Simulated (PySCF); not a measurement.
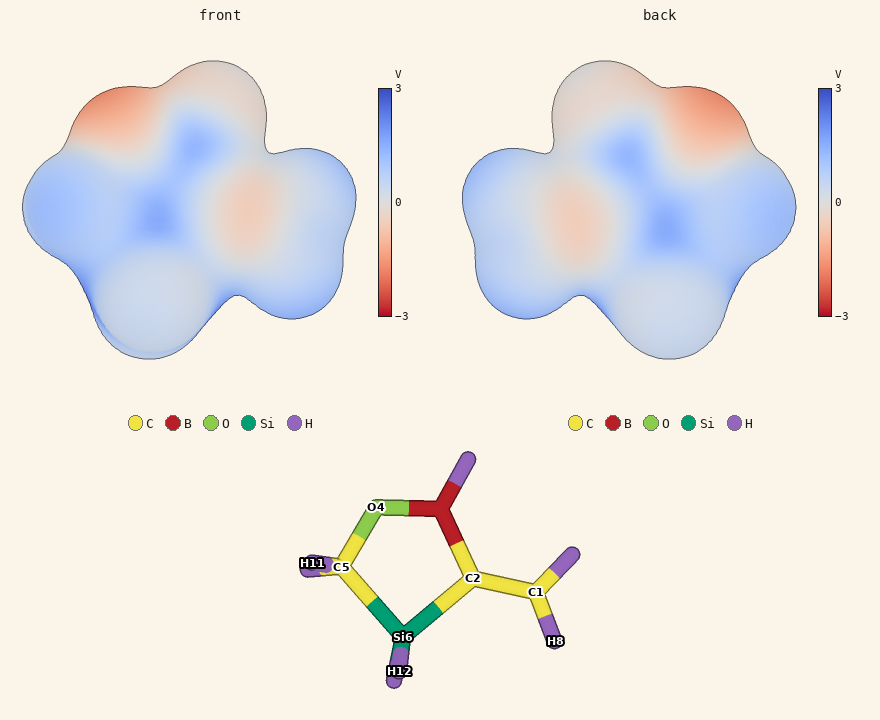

C$_{3}$H$_{7}$BOSi. The molecular electrostatic potential painted on the density surface at 0.004 e/bohr³, seen from the front and from behind; the colour scale runs from red (negative) to blue (positive). The bare structure is drawn below in the same view.

Geometry: GFN2-xTB.

Level of theory: PBE0/pcSseg-1, SCF density, gas phase, non-relativistic in PySCF.

```yaml
atoms:
  - { symbol: C, position_ang: [2.2193, 0.0851, -0.0083] }
  - { symbol: C, position_ang: [0.8909, 0.1602, -0.0088] }
  - { symbol: B, position_ang: [0.0096, 1.4754, -0.0344] }
  - { symbol: O, position_ang: [-1.3050, 1.2959, -0.0252] }
  - { symbol: C, position_ang: [-1.8266, -0.0320, 0.0076] }
  - { symbol: Si, position_ang: [-0.3470, -1.2634, 0.0225] }
  - { symbol: H, position_ang: [2.8364, 0.9722, -0.0286] }
  - { symbol: H, position_ang: [2.7552, -0.8537, 0.0116] }
  - { symbol: H, position_ang: [0.4079, 2.5759, -0.0590] }
  - { symbol: H, position_ang: [-2.4791, -0.1422, -0.8631] }
  - { symbol: H, position_ang: [-2.4629, -0.1048, 0.8943] }
  - { symbol: H, position_ang: [-0.3464, -2.0629, 1.2510] }
  - { symbol: H, position_ang: [-0.3567, -2.1052, -1.1774] }
```

> Which sites attract a positive test charge, and which a negative one?

A positive charge is drawn to the negative regions and a negative charge to the positive ones. The most negative region (about −1.6 V) lies over O4, the most positive (about +2.0 V) over Si6. O4 is a likely acceptor of a hydrogen bond.

> How polar is the molecule by this calculation?

Its dipole moment is 1.77 D.

Timing: the PBE0/pcSseg-1 NMR shielding run behind this (13 atoms in its input) needed 21 s on one thread of Arm Neoverse V1, with a peak memory of 0.7 GiB. The host was shared with other jobs.
